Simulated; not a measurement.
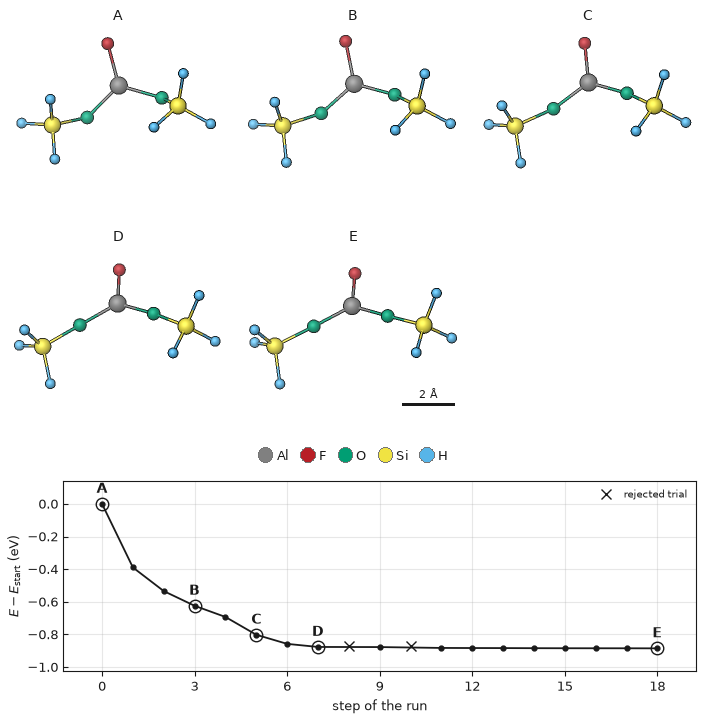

Frames of a relaxation of AlSi$_{2}$H$_{6}$O$_{2}$F, marked on the history of the run. The picture is a ball-and-stick view, seen from a free direction.

The run prepares the start of a later molecular dynamics calculation, from a guessed geometry.

Computed with RKS PBE-D4/6-31G.

Input
```yaml
crystal:
  periodic: [false, false, false]
  atoms:
    - { symbol: Al, position_ang: [0.0, 0.0, 0.0] }
    - { symbol: F, position_ang: [0.0, 0.0, 1.69] }
    - { symbol: O, position_ang: [1.5415, 0.0, -0.89] }
    - { symbol: Si, position_ang: [2.3874, -1.376, -1.352] }
    - { symbol: H, position_ang: [1.4599, -2.3514, -1.9176] }
    - { symbol: H, position_ang: [3.3882, -1.0195, -2.3535] }
    - { symbol: H, position_ang: [3.0504, -1.9546, -0.187] }
    - { symbol: O, position_ang: [-1.5415, 0.0, -0.89] }
    - { symbol: Si, position_ang: [-2.6907, -1.2238, -0.8267] }
    - { symbol: H, position_ang: [-2.2881, -2.2198, 0.162] }
    - { symbol: H, position_ang: [-3.9833, -0.6595, -0.4496] }
    - { symbol: H, position_ang: [-2.8007, -1.8572, -2.1376] }
basis:
  gaussian: { orbitals: "6-31G" }
hamiltonian:
  xc: pbe
  dispersion: d4
relax:
  f_tol: 0.02
  max_steps: 40
```

Launched with:
```bash
dft run input.yaml --threads 1 --pin off --max-ram 2048MiB --backend cpu --events-out ev --progress --plain --runs-dir out
```

Question: Describe the path.

Answer: The atom that moves furthest after the best rigid fit is H10 (1.25 Å). Largest moves by element: H 1.25 Å, F 1.09 Å, O 0.93 Å, Si 0.49 Å, Al 0.24 Å. Among the contacts that change: Al1–O3 1.780 → 1.698 Å, Si4–H5 1.460 → 1.516 Å, Al1–F2 1.690 → 1.717 Å, O3–Si4 1.680 → 1.707 Å. Bond angles that change, for instance: Al1–O3–Si4 125.0° → 178.7°, O3–Al1–O8 120.0° → 124.0°. After 16 accepted moves (18 points after the start) the energy has fallen by 0.885 eV. Largest force component: 2.4 eV/Å at the start, 0.0019 eV/Å at the end. The line search rejected the trial steps at points 8, 10 of the run, counted from 0. The forces were under the threshold at step 7 (counted from 0), but the run went on from there. From step 0 to 3: F2 moves most (0.48 Å), energy −0.624 eV. From step 3 to 5: F2 moves most (0.37 Å), energy −0.178 eV. From step 5 to 7: F2 moves most (0.35 Å), energy −0.075 eV. From step 7 to 18: H5 moves most (0.33 Å), energy −0.009 eV.

Limits of the set-up: the basis has no polarisation functions, which atoms past neon need.

Time and hardware: the PBE-D4/6-31G relaxation behind this (12 atoms in its input) took 79 s of wall time on one thread of Arm Neoverse V2, with a peak memory of 0.17 GiB. The host was shared with other jobs. The program was a development build.
